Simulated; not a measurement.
# States layer by layer in F/Zr(0001)

The density of states of F/Zr(0001), projected onto the atoms of each layer (RPBE, 6 × 6 k-points in the plane). Symbols along the top name the layers, the dashed line is the Fermi level. The brightest or darkest 1 % of values share one colour.

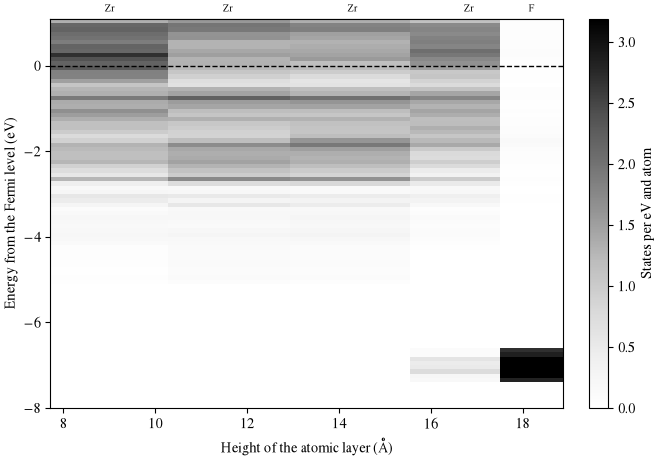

The filled F states in this window gather around −7.0 eV: 96 % of them lie within 0.75 eV of it. Within 1 eV of the Fermi level the Zr layer at 9.0 Å has the most states, 1.88 per eV and atom, and the F layer at 18.2 Å the fewest, 0.06. There is one F atom to 18.1 Å² of surface. F sits on the upper face alone, in hcp hollows; whether it would rather sit elsewhere isn't told here. The lower face is bare. Only some of the empty bands were computed, so the map stops below the last of them and may lack states near its top.

Measured cost: 5 min on 4 threads of Arm Neoverse V2, shared host (relaxation of atoms and DOS, RPBE, Zr8F, 18 atoms, k-mesh 6×6×1, cutoff 420 eV).
